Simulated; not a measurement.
**Decaying states in the gap of CsK2LiS2**

Wanted: the relaxed cell of CsK2LiS2, its band edges and its decay constants. It is built by putting Cs for part of the Li in the KLiS structure of space group P4/nmm, with the volume rescaled by atomic radii. The parent structure comes from the Materials Project.

Method: PBE DFT, plane waves, PAW files, in the first sound run; inputs show where later runs differ.

The structure was built from a prototype and need not be the compound's stable phase.

**1. The starting structure**

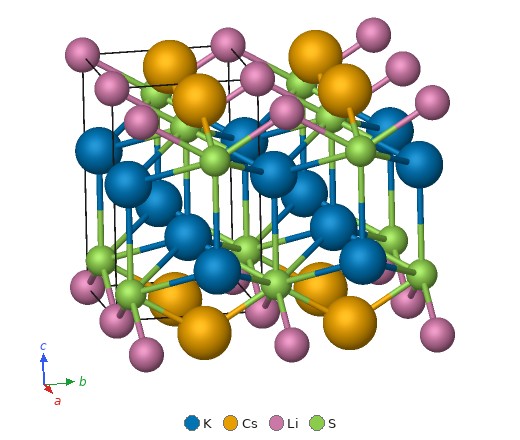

The cell as given, slightly off an axis (potassium blue, caesium orange, lithium pink, sulfur green). 2×2×1 cells are drawn. Some periodic images of atoms are drawn too.

Coordinates:

```cif
data_structure
_symmetry_space_group_name_H-M 'P 1'
_symmetry_Int_Tables_number 1
_cell_length_a 4.6659
_cell_length_b 4.6659
_cell_length_c 7.5120
_cell_angle_alpha 90.000
_cell_angle_beta 90.000
_cell_angle_gamma 90.000
_cell_volume 163.54
loop_
_atom_site_label
_atom_site_type_symbol
_atom_site_fract_x
_atom_site_fract_y
_atom_site_fract_z
_atom_site_occupancy
K1 K 0.50000 0.00000 0.66024 1
K2 K 0.00000 0.50000 0.33976 1
Cs3 Cs 0.50000 0.50000 0.00000 1
Li4 Li 0.00000 0.00000 0.00000 1
S5 S 0.50000 0.00000 0.18727 1
S6 S 0.00000 0.50000 0.81273 1
```

**2. Relaxing the new crystal**

The substituted atoms don't fit the parent's cell, so cell and atoms relax together. A small smearing keeps the run stable in case the gap closes on the way.

input.yaml reads:

```yaml
crystal:
  lattice:
    - [4.6658658378, 0.0, 0.0]
    - [0.0, 4.6658658378, 0.0]
    - [0.0, 0.0, 7.5120398848]
  atoms:
    - { symbol: K, position: [0.5, 0.0, 0.66023995] }
    - { symbol: K, position: [0.0, 0.5, 0.33976005] }
    - { symbol: Cs, position: [0.5, 0.5, 0.0] }
    - { symbol: Li, position: [0.0, 0.0, 0.0] }
    - { symbol: S, position: [0.5, 0.0, 0.1872725] }
    - { symbol: S, position: [0.0, 0.5, 0.8127275] }
kpoints:
  mp_grid: { grid: [6, 6, 4] }
scf:
  occupations: { method: gaussian, width: 0.03 }
hamiltonian:
  xc: pbe
output:
  forces: true
  stress: true
relax:
  f_tol: 0.02
  max_steps: 60
  cell: {}
```

Launch:

```sh
$ dft run input.yaml --threads 2 --pin off --max-ram 4096MiB --backend cpu --events-out ev --progress --plain --runs-dir out
```

Numbers of over 12 decimals in the logs are rounded to 6 here.

The log of the run:

```text
Engine: dft, aarch64-unknown-linux-gnu
Pseudopotentials: kind: paw
Pseudopotential: K, paw, valence charge 9, recommended cutoff 420 eV (normal), K.paw
Pseudopotential: Cs, paw, valence charge 9, recommended cutoff 420 eV (normal), Cs.paw
Pseudopotential: Li, paw, valence charge 3, recommended cutoff 420 eV (normal), Li.paw
Pseudopotential: S, paw, valence charge 6, recommended cutoff 420 eV (normal), S.paw
Functional definition: PBE
  parameter kappa = 0.804
  parameter beta = 0.066725
  exchange = pbe_x(kappa = kappa, mu = beta*pi^2/3)
  correlation = pbe_c(beta = beta)
Crystal: 6 atoms, lattice volume = 163.539 Å³
Basis set: ecut = 420 eV, 3209 PW (Γ), exchange–correlation on 64×64×108 points (8 copies of the dense FFT grid, shifted against one another)
Bands: 27, of which v1, the nominal top of the filled ones, is band 21 counted from 1 (20 counted from 0)
Symmetry: 8 space group operations
Space group: P-4m2 (ITA 115), of the structure as read, at distance tolerance 5.5e-5 Å
k-points: 30 of 144 (time reversal used)
Non-local potential: K, projectors of the file, l = 0: 3, l = 1: 2, l = 2: 2
Non-local potential: Cs, projectors of the file, l = 0: 3, l = 1: 2, l = 2: 2, l = 3: 2
Non-local potential: Li, projectors of the file, l = 0: 3, l = 1: 2, l = 2: 1
Non-local potential: S, projectors of the file, l = 0: 2, l = 1: 2, l = 2: 2
PAW form: soft (Blöchl's): semilocal exchange-correlation on the pseudo side does not see the compensation charge
PAW one-centre angular grid: K, 110 points (default); XC on 64 Gauss nodes
PAW one-centre angular grid: Cs, 194 points (default); XC on 64 Gauss nodes
PAW one-centre angular grid: Li, 110 points (default); XC on 64 Gauss nodes
PAW one-centre angular grid: S, 110 points (default); XC on 64 Gauss nodes
Initial density: superposition of atomic densities (neutral atoms: chi_scale 0, normalization atom), corrected by the library's trained network
Initial wavefunctions: pseudopotential atomic-orbital guess
Functional: x = pbe(κ = 0.804, μ = 0.219515), c = pbe(β = 0.066725)
SCF iter   1: F=—  HF=-10758.236226 eV  |F-HF|=—  |Δ(HF+E_count)|=         —  Δρ=2.01e-3  dr2=1.24e-2  ethr=1.77e-3  ⟨swp⟩=8.8  Hψ=4334  notcnv=0
preconditioner: auto → Resta (q_TF=auto, 2.175 Å⁻¹)  ε∞=3.0  [insulator: Δε(μ)=1.124 eV  Ē_g=12.072 eV  σ=0.030 eV  W_gap=1.00  n_scr=36 (ndim 8)  ℏωp=16.9 eV  f_vac=0.056  D(μ)=0.00/eV (n_scr^D=0)  ε∞_Penn≈3.0]
SCF iter   2: F=—  HF=-10758.236440 eV  |F-HF|=—  |Δ(HF+E_count)|=   2.14e-4  Δρ=8.84e-4  dr2=1.67e-3  ethr=2.95e-5  ⟨swp⟩=2.2  Hψ=1490  notcnv=0  defer=47
SCF iter   3: F=—  HF=-10758.237089 eV  |F-HF|=—  |Δ(HF+E_count)|=   6.49e-4  Δρ=3.10e-4  dr2=2.09e-4  ethr=3.97e-6  ⟨swp⟩=2.1  Hψ=1192  notcnv=0  defer=47
SCF iter   4: F=—  HF=-10758.237194 eV  |F-HF|=—  |Δ(HF+E_count)|=   1.05e-4  Δρ=6.69e-5  dr2=1.30e-5  ethr=4.98e-7  ⟨swp⟩=2.6  Hψ=1270  notcnv=0  defer=47
SCF iter   5: F=—  HF=-10758.237372 eV  |F-HF|=—  |Δ(HF+E_count)|=   1.78e-4  Δρ=2.19e-5  dr2=1.58e-6  ethr=3.09e-8  ⟨swp⟩=2.0  Hψ=1267  notcnv=0  defer=47
SCF iter   6: F=—  HF=-10758.237374 eV  |F-HF|=—  |Δ(HF+E_count)|=   1.77e-6  Δρ=5.99e-6  dr2=1.49e-7  ethr=3.76e-9  ⟨swp⟩=2.0  Hψ=1273  notcnv=0  defer=47
SCF iter   7: F=-10758.237374 eV  HF=-10758.237374 eV  |F-HF|=1.06e-8  |Δ(HF+E_count)|=   2.24e-7  Δρ=2.53e-6  dr2=1.50e-8  ethr=2.38e-10  ⟨swp⟩=4.0  Hψ=2676  notcnv=0
SCF 1 converged in 7 iterations: F = -10758.237374 eV  dr2 = 1.50e-8
  greatest PAW one-centre occupation: 1.000 electrons in one spin orbital (limit 2), on the Li atom at site 3 (counted from 0), in its partial waves of l = 0
relax step   1: F+E_penalty+E_count = -10758.23737423 eV  Δ(F+E_penalty+E_count) = +0.000e0 eV  max|allowed force component| = 2.998e0 eV/Å  Δτ_max = 0.0000 Å  P = +8.875 GPa  Ω = 163.539 Å³  (7 SCF iters, dr2 threshold 1.00e-7 eV, accepted)
Crystal: 6 atoms, lattice volume = 173.048 Å³
Basis set: ecut = 420 eV, 3329 PW (Γ), exchange–correlation on 64×64×108 points (8 copies of the dense FFT grid, shifted against one another)
Initial density: handed on by an earlier stage of this run
Initial wavefunctions: those handed on with the density
iter 1 solved again at ethr=1.14e-4 eV; its pass at ethr=3.10e-3 eV (dr2=4.78e-2 eV) is discarded
SCF iter   1: F=—  HF=-10759.532595 eV  |F-HF|=—  |Δ(HF+E_count)|=         —  Δρ=4.17e-3  dr2=4.76e-2  ethr=1.14e-4  ⟨swp⟩=2.1  Hψ=5100  notcnv=0
preconditioner: auto → Resta (q_TF=auto, 2.155 Å⁻¹)  ε∞=2.9  [insulator: Δε(μ)=1.445 eV  Ē_g=11.965 eV  σ=0.030 eV  W_gap=1.00  n_scr=36 (ndim 8)  ℏωp=16.5 eV  f_vac=0.058  D(μ)=0.00/eV (n_scr^D=0)  ε∞_Penn≈2.9]
SCF iter   2: F=—  HF=-10759.524738 eV  |F-HF|=—  |Δ(HF+E_count)|=   7.86e-3  Δρ=2.29e-3  dr2=1.26e-2  ethr=1.13e-4  ⟨swp⟩=2.3  Hψ=1001  notcnv=0
SCF iter   3: F=—  HF=-10759.522896 eV  |F-HF|=—  |Δ(HF+E_count)|=   1.84e-3  Δρ=3.17e-4  dr2=4.08e-4  ethr=2.99e-5  ⟨swp⟩=2.5  Hψ=1176  notcnv=0
SCF iter   4: F=—  HF=-10759.522831 eV  |F-HF|=—  |Δ(HF+E_count)|=   6.43e-5  Δρ=1.20e-4  dr2=3.98e-5  ethr=9.71e-7  ⟨swp⟩=2.5  Hψ=1205  notcnv=0
SCF iter   5: F=—  HF=-10759.522859 eV  |F-HF|=—  |Δ(HF+E_count)|=   2.80e-5  Δρ=3.93e-5  dr2=3.65e-6  ethr=9.48e-8  ⟨swp⟩=2.0  Hψ=1327  notcnv=0
SCF iter   6: F=-10759.522864 eV  HF=-10759.522863 eV  |F-HF|=6.30e-7  |Δ(HF+E_count)|=   4.07e-6  Δρ=1.11e-5  dr2=4.27e-7  ethr=1.43e-9  ⟨swp⟩=4.8  Hψ=2797  notcnv=0
SCF 2 converged in 6 iterations: F = -10759.522864 eV  dr2 = 4.27e-7
relax step   2: F+E_penalty+E_count = -10759.52286394 eV  Δ(F+E_penalty+E_count) = -1.285e0 eV  max|allowed force component| = 1.552e0 eV/Å  Δτ_max = 0.1962 Å  P = +4.335 GPa  Ω = 173.048 Å³  energy of the carried Pulay correction = -9.772e-5 eV  (6 SCF iters, dr2 threshold 6.00e-7 eV, accepted)
Crystal: 6 atoms, lattice volume = 181.775 Å³
Basis set: ecut = 420 eV, 3551 PW (Γ), exchange–correlation on 64×64×108 points (8 copies of the dense FFT grid, shifted against one another)
iter 1 solved again at ethr=3.62e-4 eV; its pass at ethr=3.10e-3 eV (dr2=1.52e-1 eV) is discarded
SCF iter   1: F=—  HF=-10760.157716 eV  |F-HF|=—  |Δ(HF+E_count)|=         —  Δρ=4.92e-3  dr2=1.52e-1  ethr=3.62e-4  ⟨swp⟩=1.9  Hψ=4845  notcnv=0
preconditioner: auto → Resta (q_TF=auto, 2.137 Å⁻¹)  ε∞=2.8  [insulator: Δε(μ)=1.620 eV  Ē_g=11.808 eV  σ=0.030 eV  W_gap=1.00  n_scr=36 (ndim 8)  ℏωp=16.1 eV  f_vac=0.039  D(μ)=0.00/eV (n_scr^D=0)  ε∞_Penn≈2.8]
SCF iter   2: F=—  HF=-10760.125752 eV  |F-HF|=—  |Δ(HF+E_count)|=   3.20e-2  Δρ=2.54e-3  dr2=2.25e-2  ethr=3.62e-4  ⟨swp⟩=2.7  Hψ=1178  notcnv=0
SCF iter   3: F=—  HF=-10760.121238 eV  |F-HF|=—  |Δ(HF+E_count)|=   4.51e-3  Δρ=6.34e-4  dr2=1.40e-3  ethr=5.35e-5  ⟨swp⟩=3.1  Hψ=1405  notcnv=0  defer=18
SCF iter   4: F=—  HF=-10760.121189 eV  |F-HF|=—  |Δ(HF+E_count)|=   4.88e-5  Δρ=1.92e-4  dr2=8.68e-5  ethr=3.33e-6  ⟨swp⟩=2.2  Hψ=1218  notcnv=0  defer=18
SCF iter   5: F=—  HF=-10760.121256 eV  |F-HF|=—  |Δ(HF+E_count)|=   6.69e-5  Δρ=6.45e-5  dr2=1.19e-5  ethr=2.07e-7  ⟨swp⟩=2.3  Hψ=1241  notcnv=0  defer=18
SCF iter   6: F=—  HF=-10760.121262 eV  |F-HF|=—  |Δ(HF+E_count)|=   5.81e-6  Δρ=1.55e-5  dr2=6.90e-7  ethr=2.84e-8  ⟨swp⟩=2.3  Hψ=1284  notcnv=0  defer=18
SCF iter   7: F=-10760.121263 eV  HF=-10760.121263 eV  |F-HF|=7.92e-8  |Δ(HF+E_count)|=   1.38e-6  Δρ=3.86e-6  dr2=4.15e-8  ethr=1.43e-9  ⟨swp⟩=4.0  Hψ=2728  notcnv=0
SCF 3 converged in 7 iterations: F = -10760.121263 eV  dr2 = 4.15e-8
relax step   3: F+E_penalty+E_count = -10760.12126346 eV  Δ(F+E_penalty+E_count) = -5.984e-1 eV  max|allowed force component| = 3.898e-1 eV/Å  Δτ_max = 0.1969 Å  P = +1.463 GPa  Ω = 181.775 Å³  energy of the carried Pulay correction = -1.827e-4 eV  (7 SCF iters, dr2 threshold 6.00e-7 eV, accepted)
[...]
relax step   4: F+E_penalty+E_count = -10760.21899705 eV  Δ(F+E_penalty+E_count) = -9.773e-2 eV  max|allowed force component| = 6.962e-2 eV/Å  Δτ_max = 0.1335 Å  P = +0.443 GPa  Ω = 188.612 Å³  energy of the carried Pulay correction = -2.464e-4 eV  (6 SCF iters, dr2 threshold 6.00e-7 eV, accepted)
[...]
relax step   5: F+E_penalty+E_count = -10760.22723446 eV  Δ(F+E_penalty+E_count) = -8.237e-3 eV  max|allowed force component| = 1.453e-2 eV/Å  Δτ_max = 0.0163 Å  P = -0.045 GPa  Ω = 193.422 Å³  energy of the carried Pulay correction = -2.897e-4 eV  (5 SCF iters, dr2 threshold 6.00e-7 eV, accepted)
[...]
relax step   6: F+E_penalty+E_count = -10760.22742370 eV  Δ(F+E_penalty+E_count) = -1.892e-4 eV  max|allowed force component| = 4.905e-3 eV/Å  Δτ_max = 0.0009 Å  P = -0.011 GPa  Ω = 193.033 Å³  energy of the carried Pulay correction = -2.862e-4 eV  (5 SCF iters, dr2 threshold 1.45e-8 eV, accepted)
[...]
relax step   7: F+E_penalty+E_count = -10760.22754555 eV  Δ(F+E_penalty+E_count) = -1.218e-4 eV  max|allowed force component| = 1.458e-3 eV/Å  Δτ_max = 0.0004 Å  P = +0.009 GPa  Ω = 192.703 Å³  energy of the carried Pulay correction = -2.833e-4 eV  (7 SCF iters, accepted)
Basis set: ecut = 420 eV, 3767 PW (Γ), exchange–correlation on 72×72×120 points (8 copies of the dense FFT grid, shifted against one another)
Initial wavefunctions: pseudopotential atomic-orbital guess (no wavefunctions were taken with the density)
iter 1 solved again at ethr=1.16e-6 eV; its pass at ethr=3.10e-3 eV (dr2=4.89e-4 eV) is discarded
SCF iter   1: F=—  HF=-10760.226929 eV  |F-HF|=—  |Δ(HF+E_count)|=         —  Δρ=1.49e-4  dr2=2.95e-6  ethr=1.16e-6  ⟨swp⟩=3.2  Hψ=6409  notcnv=0
preconditioner: auto → Resta (q_TF=auto, 2.116 Å⁻¹)  ε∞=2.8  [insulator: Δε(μ)=1.588 eV  Ē_g=11.604 eV  σ=0.030 eV  W_gap=1.00  n_scr=36 (ndim 8)  ℏωp=15.6 eV  f_vac=0.032  D(μ)=0.00/eV (n_scr^D=0)  ε∞_Penn≈2.8]
SCF iter   2: F=—  HF=-10760.227967 eV  |F-HF|=—  |Δ(HF+E_count)|=   1.04e-3  Δρ=7.53e-5  dr2=6.60e-7  ethr=7.02e-9  ⟨swp⟩=2.2  Hψ=1446  notcnv=0
SCF iter   3: F=—  HF=-10760.228186 eV  |F-HF|=—  |Δ(HF+E_count)|=   2.19e-4  Δρ=3.65e-5  dr2=1.53e-7  ethr=1.57e-9  ⟨swp⟩=2.0  Hψ=1440  notcnv=0
SCF iter   4: F=—  HF=-10760.228253 eV  |F-HF|=—  |Δ(HF+E_count)|=   6.74e-5  Δρ=2.88e-6  dr2=1.70e-8  ethr=3.64e-10  ⟨swp⟩=2.0  Hψ=1440  notcnv=0
SCF iter   5: F=—  HF=-10760.228254 eV  |F-HF|=—  |Δ(HF+E_count)|=   2.88e-7  Δρ=5.63e-7  dr2=1.70e-9  ethr=4.06e-11  ⟨swp⟩=2.0  Hψ=1416  notcnv=0
SCF iter   6: F=-10760.228254 eV  HF=-10760.228254 eV  |F-HF|=1.82e-12  |Δ(HF+E_count)|=   1.13e-9  Δρ=1.15e-7  dr2=3.65e-11  ethr=1.00e-12  ⟨swp⟩=3.0  Hψ=3194  notcnv=0
SCF 8 converged in 6 iterations: F = -10760.228254 eV  dr2 = 3.65e-11
relax step   8: F+E_penalty+E_count = -10760.22825366 eV  Δ(F+E_penalty+E_count) = -7.081e-4 eV  max|allowed force component| = 1.464e-3 eV/Å  Δτ_max = 0.0000 Å  P = +0.017 GPa  Ω = 192.703 Å³  stress off target by 3.60e-2 GPa  SCF on the basis re-selected at this cell (its energy is not comparable with the rows above)  (6 SCF iters)
basis re-selected at this cell: Δ(F+E_penalty+E_count) = -7.081e-4 eV, ΔP = +0.009 GPa vs the last step (what re-selecting the basis moved, of the pressure what is left beyond the Pulay correction that the steps carried, after the strain that the cell walked since its last selection, with what the two solves' SCF thresholds leave and, on support functions, any second-order correction that the steps lacked; it is no measure of the basis error at this ecutwfc). The dense FFT grid was sized anew with the basis: this SCF ran on 36×36×60 points, the steps before it on 32×32×54, so part of this shift can come from that change (see relax.cell in the input reference). [rest of the remark cut]
SCF converged after 6 iterations
Free energy (F): -10760.228254 eV
Harris-Foulkes:  -10760.228254 eV  (|F-HF|=1.82e-12)
Internal energy: -10760.228254 eV  (E = F + TS)
E sigma→0 (E₀):  -10760.228254 eV
Fermi energy:    4.168121 eV
--- Per-component energies (eV) ---
  E_band       = -368.216389
  E_kinetic    = 885.975193
  E_local      = -1831.771283  (includes V_loc(G=0)·N_el)
  E_nonlocal   = 78.852970
  E_hartree    = 623.284628
  E_xc         = -651.119397
  E_vxc        = -646.943394  (∫ρ·V_xc dr)
  E_paw        = -7851.845627  (= ΣΔE_a)
  E_vpaw       = -100.899084  (= ΣTr[D̂ρ^β])
  E_aug_tail   = 0.000008  (compensation charges beyond the density's cutoff)
  E_ewald      = -2013.604745
  E_smearing   = -0.000000  (= −TS)
  E_closure    = -0.000000  (closes the sum)
  Σ components = -10760.228254   (vs F -10760.228254, Δ=0.00e0)
--- Forces (eV/Å), atoms counted from 1 ---
  atom   1  K      0.00000000     0.00000000     0.00085656
  atom   2  K      0.00000000     0.00000000    -0.00085656
  atom   3  Cs     0.00000000    -0.00000000     0.00000000
  atom   4  Li    -0.00000000     0.00000000     0.00000000
  atom   5  S     -0.00000000    -0.00000000     0.00146434
  atom   6  S     -0.00000000     0.00000000    -0.00146434
  max |Σ_I F_I| component: 1.13e-17 eV/Å
--- Stress (GPa, compression-positive) ---
        0.007796      -0.000000       0.000000
       -0.000000       0.007796      -0.000000
        0.000000      -0.000000       0.036015
  P = ⅓ Tr σ = 0.0172 GPa (0.172 kbar)
--- Relaxed structure (7 steps of the walk, 7 accepted, 1 SCFs on fresh bases) ---
  F+E_penalty+E_count = -10760.22825366 eV   max|allowed force component| = 1.464e-3 eV/Å   (the final SCF, on the basis selected at the relaxed cell)
  cell:  # Å, volume = 192.7026 Å³
    - [4.869690, 0, 6.384822694806813e-18]
    - [0, 4.869690, 0]
    - [1.0279558908916259e-17, 0, 8.126152]
  atoms:
    - { symbol: K, position: [0.5, 0, 0.630671] }
    - { symbol: K, position: [-1.3213511140583632e-18, 0.5, 0.369329] }
    - { symbol: Cs, position: [0.5, 0.5, -3.091037439029258e-19] }
    - { symbol: Li, position: [0, 0, -3.0910374390292604e-19] }
    - { symbol: S, position: [0.5, 0, 0.246925] }
    - { symbol: S, position: [2.6656520662812226e-18, 0.5, 0.753075] }
```

Wall time 48 s (2 threads of Arm Neoverse V1, shared host); peak memory 0.48 GiB; 95 s of CPU time.

Step by step:

```csv
step,energy less that of the first step (eV),largest force component (eV/Å),pressure (GPa),volume (Å³)
1,0.0000,2.9980,8.88,163.54
2,-1.2855,1.5517,4.34,173.05
3,-1.8839,0.3898,1.46,181.77
4,-1.9816,0.0696,0.44,188.61
5,-1.9899,0.0145,-0.04,193.42
6,-1.9901,0.0049,-0.01,193.03
7,-1.9902,0.0015,0.01,192.70
8*,-1.9909,0.0015,0.02,192.70
```

Relaxation steps marked * repeat the geometry before them on a plane-wave basis chosen anew for their cell, so energy and pressure can jump there.

Forces are held to the 8 operations that the run works with; a distortion that breaks them can't arise in this run.

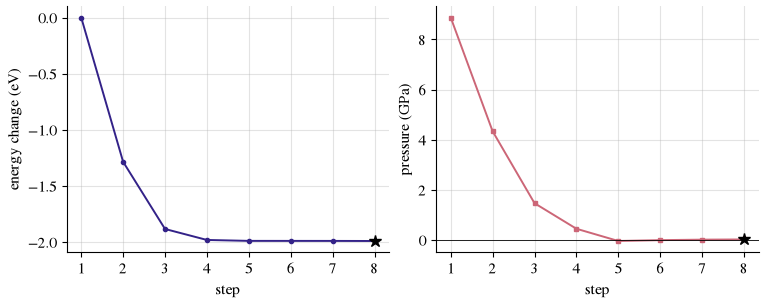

Energy and pressure along the relaxation. Stars mark steps on a basis chosen anew.

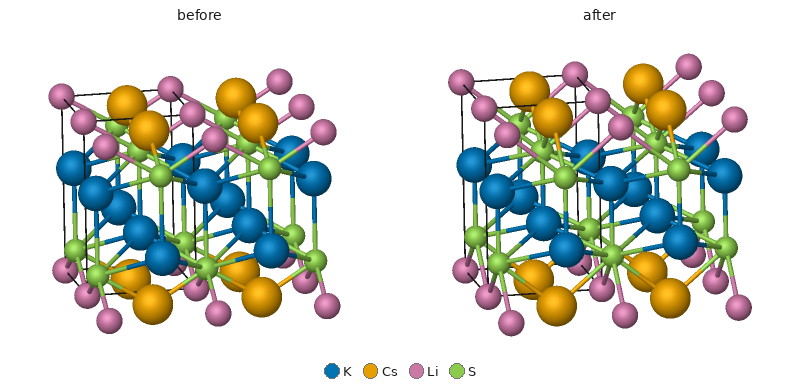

The structure before and after the relaxation, drawn at the same scale.

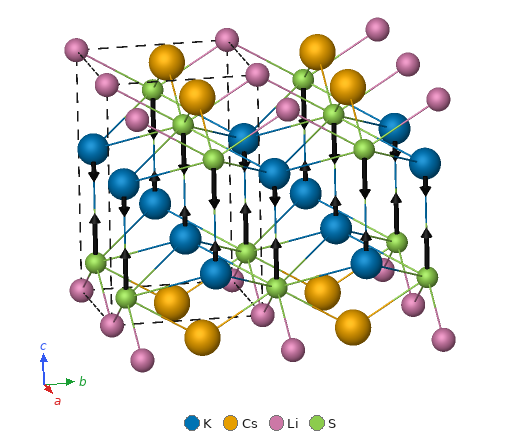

Displacements in the relaxation, exaggerated, measured against the changing cell; the longest in the cell stands for 0.48 Å. 2×2×1 cells are drawn. Some periodic images of atoms are drawn too.

```csv
"conventional cell, symmetrised",before,after,change
a (Å),4.666,4.870,+4.4 %
b (Å),4.666,4.870,+4.4 %
c (Å),7.512,8.126,+8.2 %
volume (Å³/atom),27.26,32.12,+17.8 %
```

The atoms that moved most (Å, as changes of fractional coordinates times the final cell):

```csv
atom,dx,dy,dz,length
S5,0.000,0.000,0.485,0.485
S6,0.000,0.000,-0.485,0.485
K2,0.000,0.000,0.240,0.240
K1,0.000,0.000,-0.240,0.240
```

Final coordinates:

```xyz
6
Lattice="4.8697 0.0000 0.0000 0.0000 4.8697 0.0000 0.0000 0.0000 8.1262" Properties=species:S:1:pos:R:3 pbc="T T T"
K     2.4348    0.0000    5.1249
K     0.0000    2.4348    3.0012
Cs    2.4348    2.4348    0.0000
Li    0.0000    0.0000    0.0000
S     2.4348    0.0000    2.0065
S     0.0000    2.4348    6.1196
```

Numbers from this step:

```
free energy  : -10760.2283 eV
Fermi energy : 4.168 eV
pressure     : 0.01720 GPa
```

The largest force component on a free atom ends at 0.0015 eV/Å.

(Continued in part 2 of 3.)

[Logs are printed without paths, hosts, clocks, repeated set-up lines and the standing remarks that a program may print on its own settings, such as how far it seeks lower states.]

[Hosts, paths, dates, database ids (printed as entryN), source tags and the programs' standing remarks are cut or masked in the printed files.]
